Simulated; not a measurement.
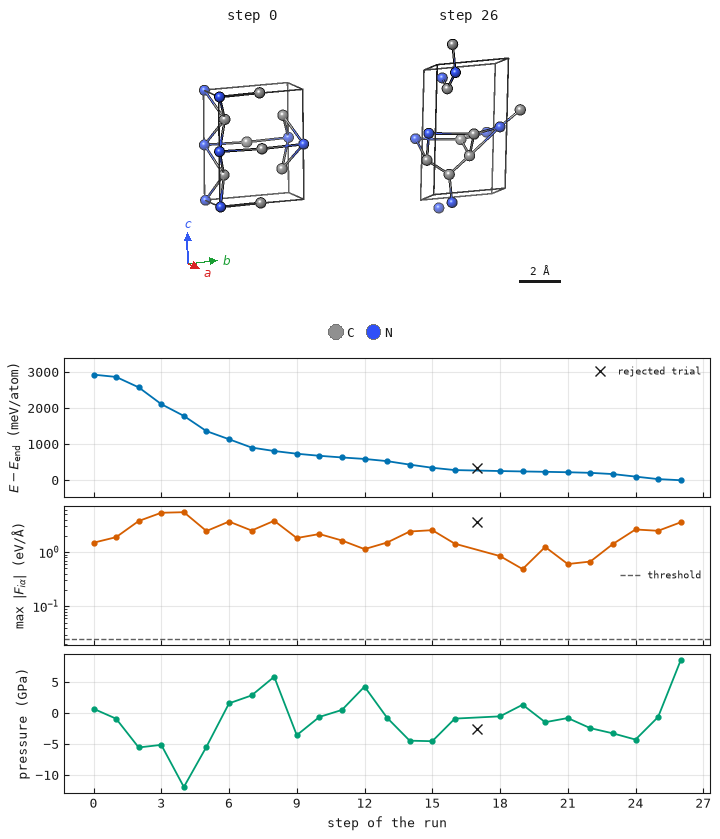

First and last geometry of a relaxation of a crystal of C3N (a generated structure, set up in P1) (coarse preliminary run), with the history of the run. The picture is a ball-and-stick view of the cell of the calculation, seen slightly off an axis.

These are results of DFT PBE, scalar-relativistic, plane waves, PAW, not measurements.

Input
```yaml
crystal:
  lattice:
    - [-2.797798826, 0.0541375199, 0.0050728724]
    - [0.0079960159, -0.1128986901, -4.368351197]
    - [0.1082750399, -5.5081437721, -0.1432515047]
  atoms:
    - { symbol: C, position: [0.5213217826, 0.1562877959, 0.7549472961] }
    - { symbol: C, position: [0.4976934137, 0.1429471922, 0.2489845552] }
    - { symbol: C, position: [0.9766604387, 0.4916538302, 1.0011559668] }
    - { symbol: C, position: [0.9989658906, 0.509470475, 0.4928279317] }
    - { symbol: C, position: [0.5115025509, 0.849659972, 0.7447443054] }
    - { symbol: C, position: [0.5073881921, 0.8321326858, 0.2592902903] }
    - { symbol: "N", position: [0.9992790402, 0.004616132, 0.5012957663] }
    - { symbol: "N", position: [-0.0128113088, 0.0132319171, -0.0032461119] }
basis:
  ecutwfc: 420
kpoints:
  mp_grid: { grid: [8, 6, 4] }
hamiltonian:
  xc: pbe
scf:
  occupations: { method: gaussian, width: 0.2 }
  lower_state_search: "off"
output:
  forces: true
  stress: true
  eigenvalues: true
relax:
  adjacent_minimum: "off"
  f_tol: 0.025
  max_steps: 60
  cell: { stress_tol: 0.25 }
```

Launched with:
```bash
dft run input.yaml --threads 1 --pin off --max-ram 2560MiB --backend cpu --events-out ev --progress --plain --runs-dir out
```

### Did the run converge, and what did it change?

The run was cut off at its time limit before the relaxation converged, so the last structure is only a point on the way. Over 25 accepted moves (26 points after the start) the energy falls by 2929 meV per atom. The largest force component goes from 1.5 to 3.6 eV/Å. Pressure: 0.71 GPa at the start and 8.53 GPa at the end. The line search rejected the trial step at point 17 of the run, counted from 0. C5 moves most relative to the cell: 1.66 Å along [2 3 −1]. Largest moves by element: C 1.66 Å, N 1.06 Å. The volume changes by −13.5 %, with a 2.798 → 2.514 Å (−10.2 %), b 4.370 → 3.694 Å (−15.5 %), c 5.511 → 6.720 Å (+21.9 %), α 87.0° → 87.5°, β 92.2° → 69.0°, γ 90.2° → 89.1°. Some distances before and after: C6–N8 2.137 → 4.181 Å, C4–C5 3.435 → 1.544 Å, C2–N8 2.053 → 3.671 Å, C1–N7 2.111 → 3.722 Å. New near contacts form, among them: C2–C3 (2.43 → 1.37 Å), C3–C6 (2.52 → 1.45 Å), C4–C5 (3.44 → 1.54 Å), C4–C6 (2.29 → 1.54 Å). The space group stays P1 (No. 1). Cost: 9.7 min on 1 thread of Arm Neoverse V1, on a shared host, peak memory 0.44 GiB.
